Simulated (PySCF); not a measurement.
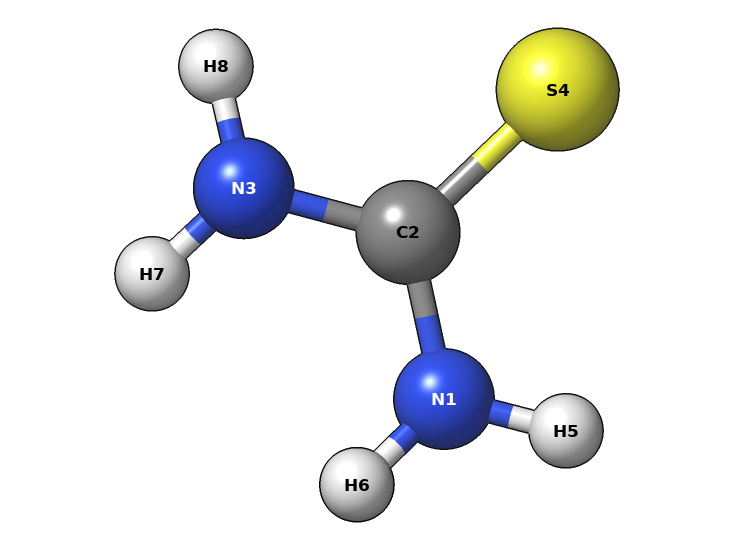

Computed geometry: GFN2-xTB optimisation. No frequency run is at hand to confirm it as a minimum. Method: B3LYP/pcJ-1 indirect spin-spin coupling, non-relativistic, gas phase (PySCF 2.14.0). Isotopes: 13C, 1H, 15N, 33S.

Give the spin–spin coupling constants of these pairs, with the number of bonds between them: N1/H6, N1/C2, N3/H7, N1/S4, C2/H5, C2/H8, N3/S4, N1/H8, N1/H7, S4/H8, S4/H6.

| pair | bonds apart | J (Hz) |
| --- | --- | --- |
| N1, H6 | 1 | −87.7 |
| N1, C2 | 1 | −17.5 |
| N3, H7 | 1 | −87.5 |
| N1, S4 | 2 | −0.8 |
| C2, H5 | 2 | 2.5 |
| C2, H8 | 2 | 2.5 |
| N3, S4 | 2 | −0.8 |
| N1, H8 | 3 | −4.5 |
| N1, H7 | 3 | −0.5 |
| S4, H8 | 3 | −1.0 |
| S4, H6 | 3 | 0.6 |

The B3LYP/pcJ-1 indirect spin-spin coupling run behind this (8 atoms in its input) took 15 s on one thread (processor not recorded).
